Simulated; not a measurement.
Consider armchair germanene nanoribbon (N = 4, H edges).

The structure is that after relaxation.

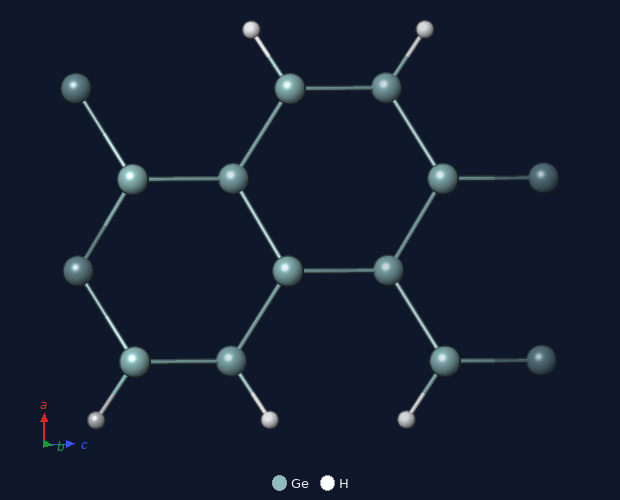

The structure (germanium teal, hydrogen white). Some periodic images of atoms are drawn too.

The cell holds 12 atoms: 8 Ge and 4 H. Its edges and angles: a = 15.747 Å, b = 7.670 Å, c = 6.867 Å, α = 90.0°, β = 90.0°, γ = 90.0°. Vacuum lies along a and b. The structure's axis is c.

```xyz
12
Lattice="15.7470 0.0000 0.0000 0.0000 7.6700 0.0000 0.0000 0.0000 6.8667" Properties=species:S:1:pos:R:3
Ge    4.8785    4.2031    0.0287
Ge    8.8840    4.1724    6.8523
Ge    4.8785    3.4669    2.2602
Ge    8.8840    3.4976    2.3033
H    12.1544    3.8269    2.6580
H     3.5926    3.8431    3.0642
Ge    6.8630    4.1724    3.4189
Ge   10.8685    4.2031    3.4620
Ge    6.8630    3.4976    5.7367
Ge   10.8685    3.4669    5.6936
H     3.5926    3.8269    6.0913
H    12.1544    3.8431    6.4976
```

Method: DFT PBE, plane waves, PAW; relaxation at a fixed period. Run with stretch 0.98, cutoff 420 eV, 1×1×9 k-mesh, smearing width 0.05 eV, PAW set soft 2. Values taken over the cell's volume include its vacuum.

Q: Predict the electronic bands.

The 116 valence electrons fill 58 bands exactly, which allows a gap. On this path the gap is direct, 0.91 eV, with the valence top at Γ and the conduction bottom at Γ.

Electronic bands along the path, in eV, zero at the Fermi level:

| point | band 55 | band 56 | band 57 | band 58 | band 59 | band 60 | band 61 | band 62 |
| --- | --- | --- | --- | --- | --- | --- | --- | --- |
| Γ | -1.47 | -1.10 | -0.63 | -0.44 | 0.46 | 0.50 | 1.70 | 1.98 |
| Z | -1.86 | -1.86 | -1.29 | -1.29 | 1.05 | 1.05 | 1.87 | 1.87 |

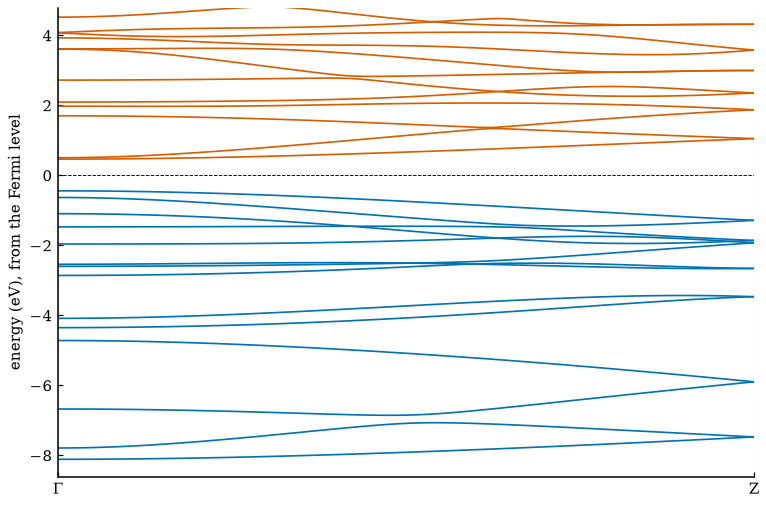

Electronic bands along the path; lines of filled and empty bands in two colours.

The run (relaxation of atoms and bands, PBE, Ge2H, 12 atoms, k-mesh 1×1×9, cutoff 420 eV) took 46 s on 4 threads of Arm Neoverse V2, shared host.

[Logs are printed without paths, hosts, clocks, repeated set-up lines and the standing remarks that a program may print on its own settings, such as how far it seeks lower states.]

[Hosts, paths, dates, database ids (printed as entryN), source tags and the programs' standing remarks are cut or masked in the printed files.]
